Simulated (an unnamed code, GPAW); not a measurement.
# Optical response of TiAg2P2 (model structure)

Aim: the dielectric function of TiAg2P2 (model structure), and the optical constants that follow from it. The cell was made here by substitution or stacking, whether or not such a phase is known. It was built so: All Cu replaced by Ag and Zr replaced by Ti in the P-3m1 structure of ZrCu2P2. The cell is first relaxed with the unnamed code.

Calculated with GPAW 26.7.0; DFT, LDA, plane-wave PAW (GPAW data sets), scalar-relativistic, RPA, optical limit.

**1. The starting structure**

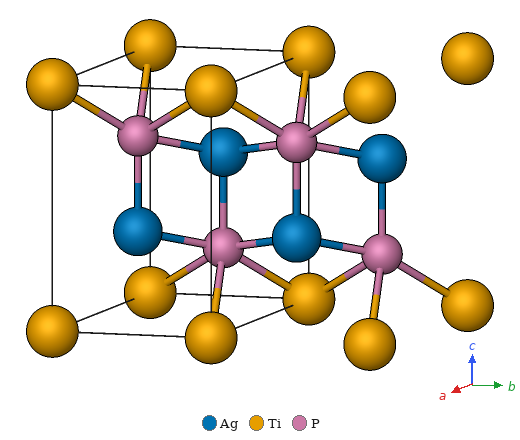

The starting structure, seen from a free direction (silver blue, titanium orange, phosphorus pink). 1×2×1 cells are drawn. Bonds to atoms that aren't drawn are left out. Some periodic images of atoms are drawn too.

**2. Relaxation**

The structure was built or cut out here, so it is relaxed before any spectrum is computed.

This step: DFT, LDA, plane-wave PAW, default files, scalar-relativistic, relaxation (unnamed code).

input.yaml

```yaml
crystal:
  lattice:
    - [3.85472181, 0.0, 0.0]
    - [-1.92736091, 3.33828702, 0.0]
    - [0.0, 0.0, 6.24587046]
  atoms:
    - { symbol: Ag, position: [0.33333333, 0.66666667, 0.63888812] }
    - { symbol: Ag, position: [0.66666667, 0.33333333, 0.36111188] }
    - { symbol: Ti, position: [0.0, 0.0, 0.0] }
    - { symbol: P, position: [0.33333333, 0.66666667, 0.25217355] }
    - { symbol: P, position: [0.66666667, 0.33333333, 0.74782645] }
kpoints:
  mp_grid: { grid: [7, 7, 4] }
scf:
  occupations: { method: fermi_dirac, width: 0.05 }
hamiltonian:
  xc: lda
output:
  forces: true
  stress: true
relax:
  f_tol: 0.02
  max_steps: 50
  cell: {}
```

Started as:

```bash
> dft run input.yaml --threads 1 --pin off --max-ram 4096MiB --backend cpu --events-out ev --progress --plain --runs-dir out
```

Numbers of over 12 decimals in the logs are rounded to 6 here.

The log of the run:

```text
Engine: dft, aarch64-unknown-linux-gnu
Pseudopotentials: kind: paw
Pseudopotential: Ag, paw, valence charge 19, recommended cutoff 420 eV (normal), Ag.paw
Pseudopotential: Ti, paw, valence charge 12, recommended cutoff 420 eV (normal), Ti.paw
Pseudopotential: P, paw, valence charge 5, recommended cutoff 420 eV (normal), P.paw
Functional definition: SPW92
  exchange = slater_x
  correlation = pw_c
Crystal: 5 atoms, lattice volume = 80.373 Å³
Basis set: ecut = 420 eV, 1557 PW (Γ)
Bands: 36, of which v1, the nominal top of the filled ones, is band 30 counted from 1 (29 counted from 0)
Symmetry: 12 space group operations
Space group: P-3m1 (ITA 164), of the structure as read, at distance tolerance 4.3e-5 Å
k-points: 28 of 196
Non-local potential: Ag, projectors of the file, l = 0: 3, l = 1: 2, l = 2: 2, l = 3: 1
Non-local potential: Ti, projectors of the file, l = 0: 3, l = 1: 2, l = 2: 3, l = 3: 1
Non-local potential: P, projectors of the file, l = 0: 2, l = 1: 2, l = 2: 2
PAW form: soft (Blöchl's): semilocal exchange-correlation on the pseudo side does not see the compensation charge
PAW frozen core: Ag, regenerated for the run's functional, and the local potential with it (the file was generated under x = pbe(κ = 0.804, μ = 0.219515), c = pbe(β = 0.066725))
PAW frozen core: Ti, regenerated for the run's functional, and the local potential with it (the file was generated under x = pbe(κ = 0.804, μ = 0.219515), c = pbe(β = 0.066725))
PAW frozen core: P, regenerated for the run's functional, and the local potential with it (the file was generated under x = pbe(κ = 0.804, μ = 0.219515), c = pbe(β = 0.066725))
PAW one-centre angular grid: Ag, 590 points (default); XC on 64 Gauss nodes
PAW one-centre angular grid: Ti, 590 points (default); XC on 64 Gauss nodes
PAW one-centre angular grid: P, 110 points (default); XC on 64 Gauss nodes
Initial density: superposition of atomic densities (neutral atoms: chi_scale 0, normalization atom), corrected by the library's trained network
Initial wavefunctions: pseudopotential atomic-orbital guess
Functional: x = slater, c = lda
SCF iter   1: F=—  HF=-18819.050657 eV  |F-HF|=—  |Δ(HF+E_count)|=         —  Δρ=1.48e-2  dr2=3.22e-1  ethr=1.77e-3  ⟨swp⟩=6.3  Hψ=3991  notcnv=0
preconditioner: auto → Kerker (q_TF=auto, 2.599 Å⁻¹)  [metal: Δε(μ)=0.045 eV  Ē_g=7.344 eV  σ=0.050 eV  W_gap=0.22  n_scr=22 (ndim 8)  ℏωp=24.9 eV  f_vac=0.006  D(μ)=1.41/eV (n_scr^D=2)]
SCF iter   2: F=—  HF=-18819.026598 eV  |F-HF|=—  |Δ(HF+E_count)|=   2.41e-2  Δρ=7.16e-3  dr2=8.78e-2  ethr=5.37e-4  ⟨swp⟩=1.7  Hψ=1268  notcnv=0
SCF iter   3: F=—  HF=-18819.018981 eV  |F-HF|=—  |Δ(HF+E_count)|=   7.62e-3  Δρ=1.81e-3  dr2=6.55e-3  ethr=1.46e-4  ⟨swp⟩=1.0  Hψ=1008  notcnv=0
SCF iter   4: F=—  HF=-18819.018402 eV  |F-HF|=—  |Δ(HF+E_count)|=   5.79e-4  Δρ=3.00e-4  dr2=8.30e-5  ethr=1.09e-5  ⟨swp⟩=1.2  Hψ=1017  notcnv=0
SCF iter   5: F=—  HF=-18819.018387 eV  |F-HF|=—  |Δ(HF+E_count)|=   1.56e-5  Δρ=5.33e-5  dr2=2.15e-6  ethr=1.38e-7  ⟨swp⟩=2.1  Hψ=1426  notcnv=0
SCF iter   6: F=—  HF=-18819.018387 eV  |F-HF|=—  |Δ(HF+E_count)|=   2.19e-7  Δρ=1.27e-5  dr2=2.32e-7  ethr=3.59e-9  ⟨swp⟩=2.3  Hψ=1587  notcnv=0
SCF iter   7: F=-18819.018387 eV  HF=-18819.018387 eV  |F-HF|=3.33e-9  |Δ(HF+E_count)|=   1.04e-8  Δρ=3.73e-6  dr2=1.62e-8  ethr=1.67e-10  ⟨swp⟩=4.0  Hψ=3294  notcnv=0
SCF 1 converged in 7 iterations: F = -18819.018387 eV  dr2 = 1.62e-8
  greatest PAW one-centre occupation: 1.002 electrons in one spin orbital (limit 2), on the Ag atom at site 1 (counted from 0), in its partial waves of l = 0
relax step   1: F+E_penalty+E_count = -18819.01838658 eV  Δ(F+E_penalty+E_count) = +0.000e0 eV  max|allowed force component| = 3.200e0 eV/Å  Δτ_max = 0.0000 Å  P = +6.433 GPa  Ω = 80.373 Å³  (7 SCF iters, dr2 threshold 1.00e-7 eV, accepted)
Crystal: 5 atoms, lattice volume = 78.568 Å³
Basis set: ecut = 420 eV, 1531 PW (Γ)
Initial density: handed on by an earlier stage of this run
Initial wavefunctions: those handed on with the density
iter 1 solved again at ethr=4.26e-4 eV; its pass at ethr=3.10e-3 eV (dr2=2.56e-1 eV) is discarded
SCF iter   1: F=—  HF=-18819.780786 eV  |F-HF|=—  |Δ(HF+E_count)|=         —  Δρ=1.23e-2  dr2=2.56e-1  ethr=4.26e-4  ⟨swp⟩=1.0  Hψ=4838  notcnv=0
preconditioner: auto → Kerker (q_TF=auto, 2.608 Å⁻¹)  [metal: Δε(μ)=0.077 eV  Ē_g=7.294 eV  σ=0.050 eV  W_gap=0.36  n_scr=22 (ndim 8)  ℏωp=25.1 eV  f_vac=0.008  D(μ)=1.88/eV (n_scr^D=8)]
SCF iter   2: F=—  HF=-18819.760595 eV  |F-HF|=—  |Δ(HF+E_count)|=   2.02e-2  Δρ=7.25e-3  dr2=1.03e-1  ethr=4.26e-4  ⟨swp⟩=2.0  Hψ=1108  notcnv=0
SCF iter   3: F=—  HF=-18819.747253 eV  |F-HF|=—  |Δ(HF+E_count)|=   1.33e-2  Δρ=7.80e-4  dr2=1.83e-3  ethr=1.72e-4  ⟨swp⟩=2.0  Hψ=1198  notcnv=0
SCF iter   4: F=—  HF=-18819.747085 eV  |F-HF|=—  |Δ(HF+E_count)|=   1.68e-4  Δρ=3.54e-4  dr2=2.09e-4  ethr=3.05e-6  ⟨swp⟩=2.0  Hψ=1432  notcnv=0
SCF iter   5: F=—  HF=-18819.747014 eV  |F-HF|=—  |Δ(HF+E_count)|=   7.06e-5  Δρ=1.41e-4  dr2=2.43e-5  ethr=3.49e-7  ⟨swp⟩=2.1  Hψ=1468  notcnv=0
SCF iter   6: F=—  HF=-18819.747008 eV  |F-HF|=—  |Δ(HF+E_count)|=   6.21e-6  Δρ=5.60e-5  dr2=4.98e-6  ethr=4.05e-8  ⟨swp⟩=2.0  Hψ=1470  notcnv=0
SCF iter   7: F=-18819.747007 eV  HF=-18819.747007 eV  |F-HF|=1.06e-7  |Δ(HF+E_count)|=   7.02e-7  Δρ=1.78e-5  dr2=4.15e-7  ethr=8.33e-10  ⟨swp⟩=3.4  Hψ=3639  notcnv=0
SCF 2 converged in 7 iterations: F = -18819.747007 eV  dr2 = 4.15e-7
relax step   2: F+E_penalty+E_count = -18819.74700704 eV  Δ(F+E_penalty+E_count) = -7.286e-1 eV  max|allowed force component| = 8.978e-1 eV/Å  Δτ_max = 0.1918 Å  P = +4.668 GPa  Ω = 78.568 Å³  energy of the carried Pulay correction = +5.038e-4 eV  (7 SCF iters, dr2 threshold 5.00e-7 eV, accepted)
Crystal: 5 atoms, lattice volume = 79.755 Å³
Basis set: ecut = 420 eV, 1581 PW (Γ)
iter 1 solved again at ethr=1.83e-4 eV; its pass at ethr=3.10e-3 eV (dr2=1.10e-1 eV) is discarded
SCF iter   1: F=—  HF=-18819.921533 eV  |F-HF|=—  |Δ(HF+E_count)|=         —  Δρ=9.50e-3  dr2=1.10e-1  ethr=1.83e-4  ⟨swp⟩=1.6  Hψ=4785  notcnv=0
preconditioner: auto → Kerker (q_TF=auto, 2.602 Å⁻¹)  [metal: Δε(μ)=0.020 eV  Ē_g=7.297 eV  σ=0.050 eV  W_gap=0.10  n_scr=22 (ndim 8)  ℏωp=24.9 eV  f_vac=0.008  D(μ)=1.51/eV (n_scr^D=2)]
SCF iter   2: F=—  HF=-18819.907357 eV  |F-HF|=—  |Δ(HF+E_count)|=   1.42e-2  Δρ=4.33e-3  dr2=2.59e-2  ethr=1.83e-4  ⟨swp⟩=2.0  Hψ=1139  notcnv=0
SCF iter   3: F=—  HF=-18819.903377 eV  |F-HF|=—  |Δ(HF+E_count)|=   3.98e-3  Δρ=9.42e-4  dr2=1.69e-3  ethr=4.32e-5  ⟨swp⟩=1.4  Hψ=1078  notcnv=0
SCF iter   4: F=—  HF=-18819.903220 eV  |F-HF|=—  |Δ(HF+E_count)|=   1.57e-4  Δρ=2.98e-4  dr2=1.74e-4  ethr=2.81e-6  ⟨swp⟩=2.3  Hψ=1362  notcnv=0
SCF iter   5: F=—  HF=-18819.903173 eV  |F-HF|=—  |Δ(HF+E_count)|=   4.69e-5  Δρ=1.11e-4  dr2=2.05e-5  ethr=2.90e-7  ⟨swp⟩=2.0  Hψ=1437  notcnv=0
SCF iter   6: F=—  HF=-18819.903170 eV  |F-HF|=—  |Δ(HF+E_count)|=   2.83e-6  Δρ=3.13e-5  dr2=1.80e-6  ethr=3.41e-8  ⟨swp⟩=2.4  Hψ=1415  notcnv=0
SCF iter   7: F=-18819.903170 eV  HF=-18819.903170 eV  |F-HF|=8.55e-8  |Δ(HF+E_count)|=   2.25e-7  Δρ=1.22e-5  dr2=1.98e-7  ethr=8.33e-10  ⟨swp⟩=4.1  Hψ=3294  notcnv=0
SCF 3 converged in 7 iterations: F = -18819.903170 eV  dr2 = 1.98e-7
relax step   3: F+E_penalty+E_count = -18819.90316972 eV  Δ(F+E_penalty+E_count) = -1.562e-1 eV  max|allowed force component| = 3.161e-1 eV/Å  Δτ_max = 0.0717 Å  P = +1.955 GPa  Ω = 79.755 Å³  energy of the carried Pulay correction = +1.712e-4 eV  (7 SCF iters, dr2 threshold 5.00e-7 eV, accepted)
[...]
relax step   4: F+E_penalty+E_count = -18819.96167033 eV  Δ(F+E_penalty+E_count) = -5.850e-2 eV  max|allowed force component| = 2.280e-1 eV/Å  Δτ_max = 0.0775 Å  P = +0.091 GPa  Ω = 80.892 Å³  energy of the carried Pulay correction = -1.428e-4 eV  (7 SCF iters, dr2 threshold 5.00e-7 eV, accepted)
[...]
relax step   5: F+E_penalty+E_count = -18819.97193336 eV  Δ(F+E_penalty+E_count) = -1.026e-2 eV  max|allowed force component| = 4.368e-2 eV/Å  Δτ_max = 0.0225 Å  P = -0.720 GPa  Ω = 81.436 Å³  energy of the carried Pulay correction = -2.914e-4 eV  (6 SCF iters, dr2 threshold 5.00e-7 eV, accepted)
[...]
relax step   6: F+E_penalty+E_count = -18819.97379071 eV  Δ(F+E_penalty+E_count) = -1.857e-3 eV  max|allowed force component| = 1.400e-2 eV/Å  Δτ_max = 0.0019 Å  P = +0.206 GPa  Ω = 80.889 Å³  energy of the carried Pulay correction = -1.421e-4 eV  (6 SCF iters, dr2 threshold 5.00e-7 eV, accepted)
[...]
relax step   7: F+E_penalty+E_count = -18819.97388274 eV  Δ(F+E_penalty+E_count) = -9.204e-5 eV  max|allowed force component| = 1.292e-3 eV/Å  Δτ_max = 0.0015 Å  P = -0.001 GPa  Ω = 81.021 Å³  energy of the carried Pulay correction = -1.781e-4 eV  (6 SCF iters, dr2 threshold 1.49e-7 eV, accepted)
Initial wavefunctions: pseudopotential atomic-orbital guess (no wavefunctions were taken with the density)
iter 1 solved again at ethr=2.34e-7 eV; its pass at ethr=3.10e-3 eV (dr2=1.40e-4 eV) is discarded
SCF iter   1: F=—  HF=-18819.974277 eV  |F-HF|=—  |Δ(HF+E_count)|=         —  Δρ=1.18e-4  dr2=5.86e-7  ethr=2.34e-7  ⟨swp⟩=3.0  Hψ=6452  notcnv=0
preconditioner: auto → Kerker (q_TF=auto, 2.595 Å⁻¹)  [metal: Δε(μ)=0.010 eV  Ē_g=7.016 eV  σ=0.050 eV  W_gap=0.05  n_scr=22 (ndim 8)  ℏωp=24.8 eV  f_vac=0.003  D(μ)=1.63/eV (n_scr^D=2)]
SCF iter   2: F=—  HF=-18819.974278 eV  |F-HF|=—  |Δ(HF+E_count)|=   9.47e-7  Δρ=6.04e-5  dr2=1.63e-7  ethr=9.77e-10  ⟨swp⟩=2.1  Hψ=1359  notcnv=0
SCF iter   3: F=—  HF=-18819.974280 eV  |F-HF|=—  |Δ(HF+E_count)|=   1.57e-6  Δρ=1.82e-6  dr2=3.05e-9  ethr=2.71e-10  ⟨swp⟩=1.8  Hψ=1495  notcnv=0
SCF iter   4: F=—  HF=-18819.974280 eV  |F-HF|=—  |Δ(HF+E_count)|=  1.31e-10  Δρ=6.02e-7  dr2=5.77e-10  ethr=5.08e-12  ⟨swp⟩=2.6  Hψ=1697  notcnv=0
SCF iter   5: F=—  HF=-18819.974280 eV  |F-HF|=—  |Δ(HF+E_count)|=  8.00e-11  Δρ=2.61e-7  dr2=1.77e-10  ethr=1.00e-12  ⟨swp⟩=2.7  Hψ=1482  notcnv=0
SCF iter   6: F=-18819.974280 eV  HF=-18819.974280 eV  |F-HF|=7.28e-12  |Δ(HF+E_count)|=  2.91e-11  Δρ=7.21e-8  dr2=7.76e-12  ethr=1.00e-12  ⟨swp⟩=3.2  Hψ=3485  notcnv=0
SCF 8 converged in 6 iterations: F = -18819.974280 eV  dr2 = 7.76e-12
relax step   8: F+E_penalty+E_count = -18819.97427995 eV  Δ(F+E_penalty+E_count) = -3.972e-4 eV  max|allowed force component| = 1.259e-3 eV/Å  Δτ_max = 0.0000 Å  P = +0.008 GPa  Ω = 81.021 Å³  stress off target by 3.32e-2 GPa  SCF on the basis re-selected at this cell (its energy is not comparable with the rows above)  (6 SCF iters)
basis re-selected at this cell: Δ(F+E_penalty+E_count) = -3.972e-4 eV, ΔP = +0.010 GPa vs the last step (what re-selecting the basis moved, of the pressure what is left beyond the Pulay correction that the steps carried, after the strain that the cell walked since its last selection, with what the two solves' SCF thresholds leave and, on support functions, any second-order correction that the steps lacked; it is no m [...]
SCF converged after 6 iterations
Free energy (F): -18819.974280 eV
Harris-Foulkes:  -18819.974280 eV  (|F-HF|=7.28e-12)
Internal energy: -18819.960903 eV  (E = F + TS)
E sigma→0 (E₀):  -18819.967591 eV
Entropy (-TS):   -0.013377 eV (-2.675 meV/atom)
Fermi energy:    14.191926 eV
--- Per-component energies (eV) ---
  E_band       = -705.921196
  E_kinetic    = 1473.332490
  E_local      = -6743.568446  (includes V_loc(G=0)·N_el)
  E_nonlocal   = 254.076291
  E_hartree    = 3019.861900
  E_xc         = -590.160287
  E_vxc        = -717.559016  (∫ρ·V_xc dr)
  E_paw        = -9618.349035  (= ΣΔE_a)
  E_vpaw       = -1011.926898  (= ΣTr[D̂ρ^β])
  E_aug_tail   = 0.000625  (compensation charges beyond the density's cutoff)
  E_ewald      = -6617.164709
  E_core_change = 2.010268  (= ΣΔE_core)
  E_smearing   = -0.013377  (= −TS)
  E_closure    = -0.000000  (closes the sum)
  Σ components = -18819.974280   (vs F -18819.974280, Δ=0.00e0)
--- Forces (eV/Å), atoms counted from 1 ---
  atom   1  Ag    -0.00000000     0.00000000    -0.00125872
  atom   2  Ag     0.00000000     0.00000000     0.00125872
  atom   3  Ti     0.00000000    -0.00000000     0.00000000
  atom   4  P      0.00000000     0.00000000    -0.00043688
  atom   5  P     -0.00000000     0.00000000     0.00043688
  max |Σ_I F_I| component: 9.25e-18 eV/Å
--- Stress (GPa, compression-positive) ---
       -0.003869       0.000000       0.000000
        0.000000      -0.003869       0.000000
        0.000000       0.000000       0.033167
  P = ⅓ Tr σ = 0.0085 GPa (0.085 kbar)
--- Relaxed structure (7 steps of the walk, 7 accepted, 1 SCFs on fresh bases) ---
  F+E_penalty+E_count = -18819.97427995 eV   max|allowed force component| = 1.259e-3 eV/Å   (the final SCF, on the basis selected at the relaxed cell)
  cell:  # Å, volume = 81.0208 Å³
    - [3.798830, 2.8448948211977766e-9, 5.016182854008773e-18]
    - [-1.899415, 3.289884, -5.016182854008782e-18]
    - [8.127805281422561e-18, -4.6925905590344536e-18, 6.482850]
  atoms:
    - { symbol: Ag, position: [0.333333, 0.666667, 0.631697] }
    - { symbol: Ag, position: [0.666667, 0.333333, 0.368303] }
    - { symbol: Ti, position: [0, 0, 0] }
    - { symbol: P, position: [0.333333, 0.666667, 0.199901] }
    - { symbol: P, position: [0.666667, 0.333333, 0.800099] }
```

It took 33 s on 1 thread of Arm Neoverse V1, shared host; peak memory 0.38 GiB.

Step by step:

```
step  energy less that of the first step (eV)  largest force component (eV/Å)  pressure (GPa)  volume (Å³)
   1                                   0.0000                          3.1999            6.43        80.37
   2                                  -0.7286                          0.8978            4.67        78.57
   3                                  -0.8848                          0.3161            1.95        79.76
   4                                  -0.9433                          0.2280            0.09        80.89
   5                                  -0.9535                          0.0437           -0.72        81.44
   6                                  -0.9554                          0.0140            0.21        80.89
   7                                  -0.9555                          0.0013            0.00        81.02
  8*                                  -0.9559                          0.0013            0.01        81.02
```

Relaxation steps marked * repeat the geometry before them on a plane-wave basis chosen anew for their cell, so energy and pressure can jump there.

The run keeps the 12 symmetry operations that it works with, so distortions that break them were not tested.

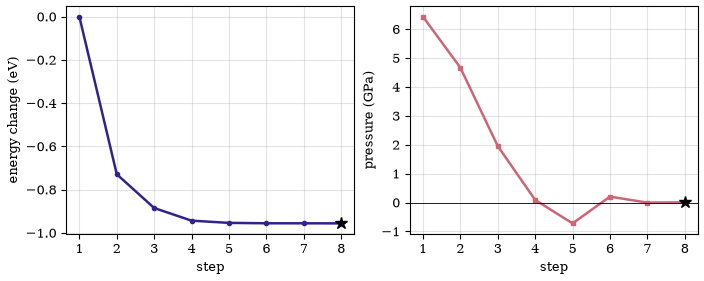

Energy and pressure along the relaxation. Stars mark steps on a basis chosen anew.

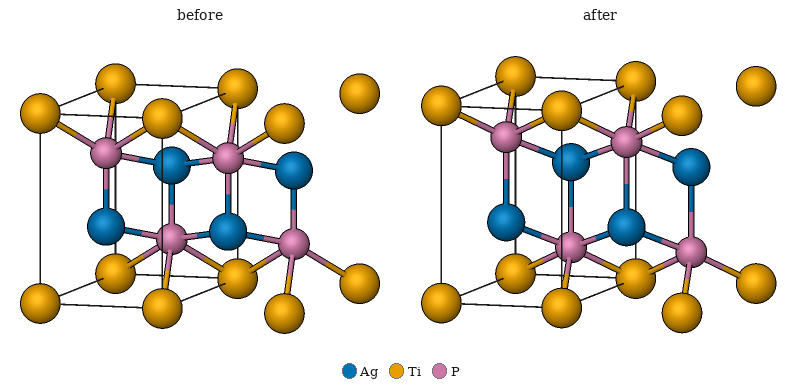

The structure before and after the relaxation, drawn at the same scale. Bonds to atoms that aren't drawn are left out.

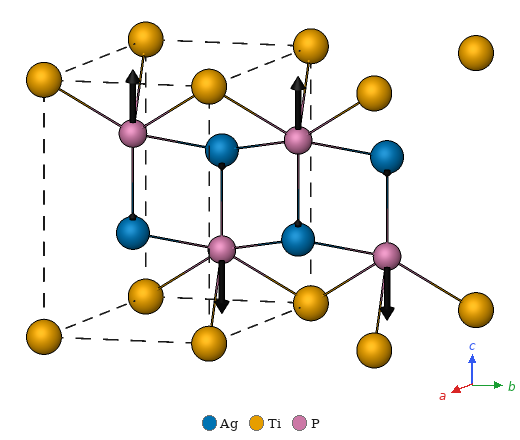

Displacements in the relaxation, exaggerated, measured against the changing cell; the longest in the cell stands for 0.34 Å. Bonds to atoms that aren't drawn are left out. 1×2×1 cells are drawn. Some periodic images of atoms are drawn too.

| conventional cell, symmetrised | before | after | change |
| --- | --- | --- | --- |
| a (Å) | 3.855 | 3.799 | -1.4 % |
| b (Å) | 3.855 | 3.799 | -1.4 % |
| c (Å) | 6.246 | 6.483 | +3.8 % |
| volume (Å³/atom) | 16.07 | 16.20 | +0.8 % |

The atoms that moved most (Å, as changes of fractional coordinates times the final cell):

| atom | dx | dy | dz | length |
| --- | --- | --- | --- | --- |
| P5 | 0.000 | 0.000 | 0.339 | 0.339 |
| P4 | 0.000 | 0.000 | -0.339 | 0.339 |
| Ag2 | 0.000 | 0.000 | 0.047 | 0.047 |
| Ag1 | 0.000 | 0.000 | -0.047 | 0.047 |

Final coordinates:

```xyz
5
Lattice="3.7988 0.0000 0.0000 -1.8994 3.2899 0.0000 0.0000 0.0000 6.4828" Properties=species:S:1:pos:R:3 pbc="T T T"
Ag    0.0000    2.1933    4.0952
Ag    1.8994    1.0966    2.3877
Ti    0.0000    0.0000    0.0000
P     0.0000    2.1933    1.2959
P     1.8994    1.0966    5.1869
```

The relaxation ends with a largest force component of 0.0013 eV/Å and a pressure of 0.01 GPa.

[end of part 1 of 2]

[Machine, clock and banner lines and Python warnings are left out of the logs.]

[Logs are printed without paths, hosts, clocks, repeated set-up lines and the standing remarks that a program may print on its own settings, such as how far it seeks lower states.]

[Hosts, paths, dates, database ids (printed as entryN), source tags and the programs' standing remarks are cut or masked in the printed files.]
